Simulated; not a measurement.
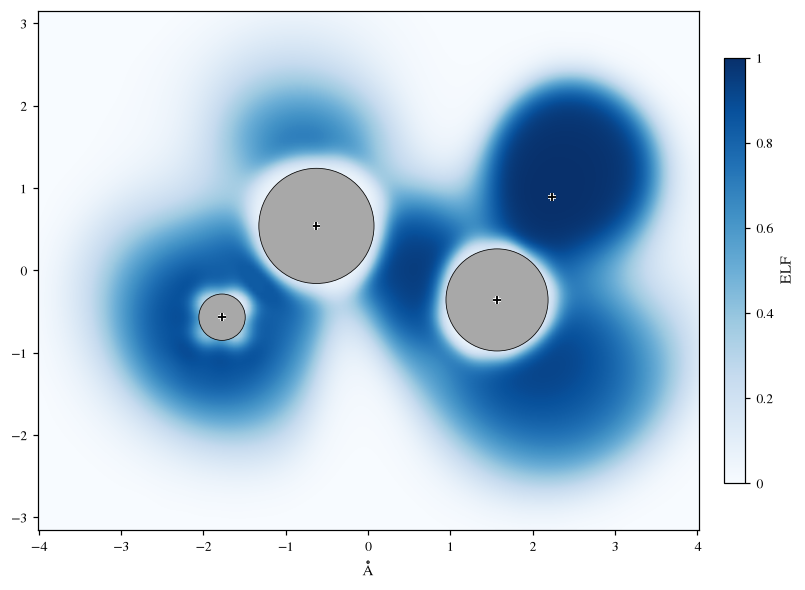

The electron localisation function on a plane through atoms (crosses mark nuclei in the plane; grey discs cover the cores).

All numbers below come from an electronic-structure code, isolated molecule in a Gaussian basis; Kohn-Sham density functional theory, functional PBE0.

Candidates:
A. CH5NaOSi2
B. CH5ClSi2 (charge +1, doublet)
C. H3OPSi (charge −1, doublet)

Question: Which system is this?

Answer: Candidate C: H3OPSi on the plane of atoms O1, Si3 and P2, which holds O, P, Si and H. Si–O (1.60 Å): the ELF peaks at about 0.85 between the atoms (a polar covalent bond). Si–P (2.37 Å): the ELF peaks at about 0.95 between the atoms (localised, covalent bonding).

Cost: 3 timed runs behind this (inputs of 6 to 10 atoms) took 3.9 to 11 s of wall time each, on 2 threads of Arm Neoverse V2 or Intel Xeon 6975P-C (Granite Rapids). The hosts were shared, and the program was a development build.
